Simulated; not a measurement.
The crystal is BAs (honeycomb bilayer).

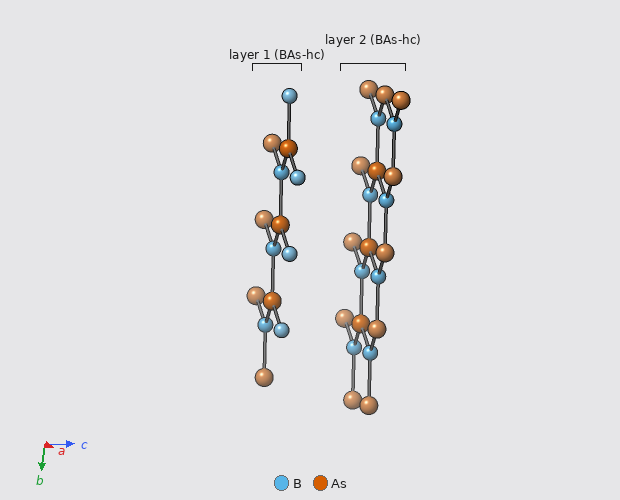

The structure (boron blue, arsenic orange). 1×3×1 cells are drawn. Some periodic images of atoms are drawn too.

The cell holds 4 atoms: 2 B and 2 As. Its edges and angles: a = 3.371 Å, b = 3.371 Å, c = 30.500 Å, α = 90.0°, β = 90.0°, γ = 120.0°. Regions: layer 1 (BAs-hc), 2 atoms (1 B and 1 As); layer 2 (BAs-hc), 2 atoms (1 B and 1 As). Vacuum lies along c.

```xyz
4
Lattice="3.3713 0.0000 0.0000 -1.6857 2.9197 0.0000 0.0000 0.0000 30.5000" Properties=species:S:1:pos:R:3
B     0.0000    1.9464   13.4598
As    1.6857    0.9732   13.4142
B     0.0000    0.0000   17.0858
As    0.0000    1.9464   17.0338
```

The structure was relaxed with PBE-D3(BJ). The runs that relaxed it are not among those shown.

Gaps computed with an electronic-structure code without a self-energy: PBE 0.52 eV.

Q: What gap should G0W0 on PBE give (6×6×1 mesh, 442 empty bands, screening to 75 eV, PAW set soft_1 files)?

About 0.99 eV: on its mesh the run moves the gap from 0.52 eV by +0.47 eV. Bands and cutoff are finite, so the gap is not at the basis limit. The miss can reach some tenths of an eV and take either sign; the mesh is an error of its own. The mesh in the plane is coarse for a sheet; gap and any exciton binding can still move on denser ones. The many-body steps are scalar-relativistic: spin-orbit coupling is not in them.

Wall times of the underlying runs (PBE, BAs, 4 atoms, k-mesh 6×6×1, cutoff 420 eV), all on 4 threads of Arm Neoverse V1, shared host:

| run | empty bands | screening cutoff | frequencies | wall time |
| --- | --- | --- | --- | --- |
| SCF and bands | – | – | – | 4.5 s |
| G0W0 | 442 | 75 eV | contour deformation | 4.4 min |

[Paths, hosts, dates, memory and timing lines, banners, echoed tables and standing remarks are left out of the program output.]

[Logs are printed without paths, hosts, clocks, repeated set-up lines and the standing remarks that a program may print on its own settings, such as how far it seeks lower states.]

[Runs of the session that timed out or met a known fault of the program may be left out.]

[Cells called generated may have been cut or substituted from an entry of the Crystallography Open Database or the Materials Project.]

[Hosts, paths, dates, database ids (printed as entryN), source tags and the programs' standing remarks are cut or masked in the printed files.]
